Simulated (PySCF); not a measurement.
```xyz
2
charge 0, multiplicity 1
K     1.4223   -0.0030   -0.0027
Br   -1.4196    0.0043   -0.0114
```

Describe the molecule in this file.

It has 2 atoms: 1 potassium and 1 bromine (KBr). Its SMILES string is `[K][Br]`. The point group is C∞v.

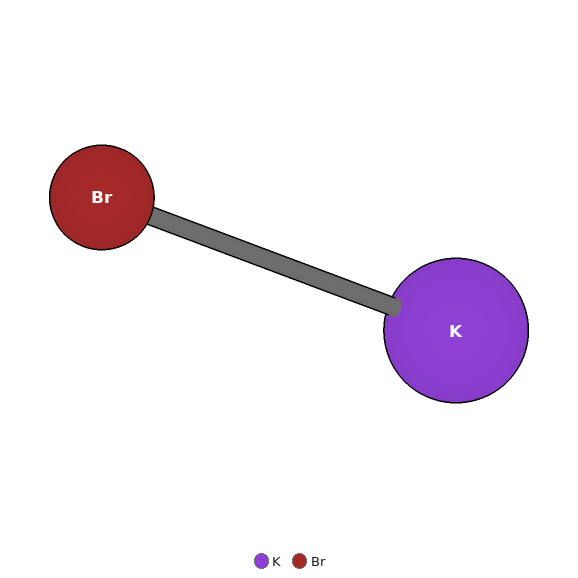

(Drawn from a calculation with PySCF.)

Time and hardware: the TDDFT CAM-B3LYP/def2-SVPD run behind this (2 atoms in its input) took 2.4 s on one thread (processor not recorded).
